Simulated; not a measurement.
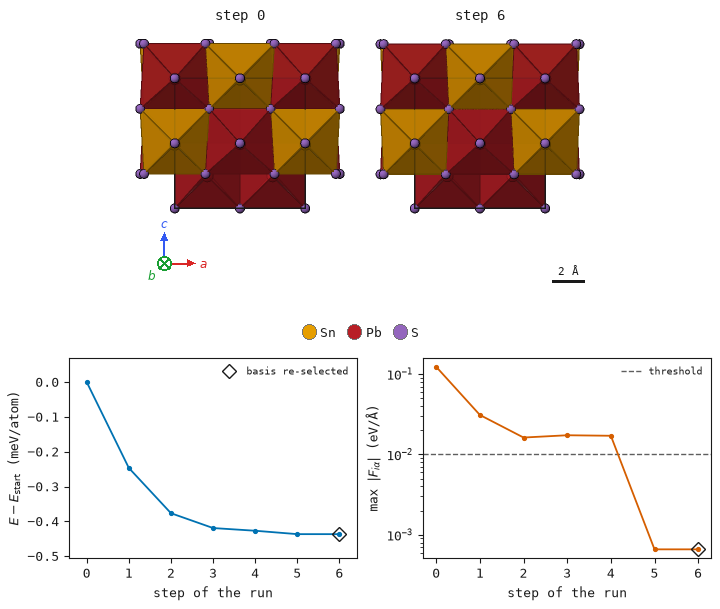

First and last geometry of a relaxation of crystalline SnPb₃S₄ (a generated structure, set up in Fmm2), with the history of the run. The picture is a polyhedral view of the conventional cell (4 times the calculation's cell), seen along the b axis. Lengths and directions refer to the drawn axes.

Level of theory: DFT PBE, scalar-relativistic, plane waves, PAW. (plane-wave cutoff 420 eV; k-point mesh 8 × 8 × 8; occupations gaussian; smearing width 0.01 eV; no spin polarisation; cell relaxed at fixed volume; force threshold 0.01 eV/Å; at most 30 steps)

Did the run converge, and what did it change?

Answer. It converged. The energy falls by 0.4 meV per atom in 5 accepted moves (6 points after the start). Largest force component: 0.12 eV/Å at the start, 0.00066 eV/Å at the end. The pressure goes from 3.49 to 3.32 GPa. At 1 point the geometry stayed and the basis and grid were re-selected for the new cell (energy shift of less than 0.05 meV per atom at most each time). The largest moves relative to the cell, 0.031 Å, are those of S atoms. Largest moves by element: S 0.031 Å, Sn 0.030 Å, Pb 0.008 Å. The drawn cell changes at constant volume: a unchanged at 8.318 Å, b 11.713 → 11.722 Å (+0.1 %), c 8.300 → 8.294 Å (−0.1 %). Some distances before and after: S–Sn 3.180 → 3.126 Å, S–Sn 2.698 → 2.749 Å, Pb–S 2.961 → 2.971 Å, S–Sn 2.898 → 2.891 Å. The space group stays Fmm2 (No. 42).

The PBE fixed-volume relaxation behind this (8 atoms in its input) took 2.3 min of wall time on 4 threads of AMD EPYC 7R43 (Zen 3), with a peak memory of 1.1 GiB. The command was `dft run input.yaml --threads 4 --pin off --max-ram 8192MiB --backend cpu --events-out ev --progress --plain --runs-dir out`. The host was shared, so the time is rough. The program was a development build.
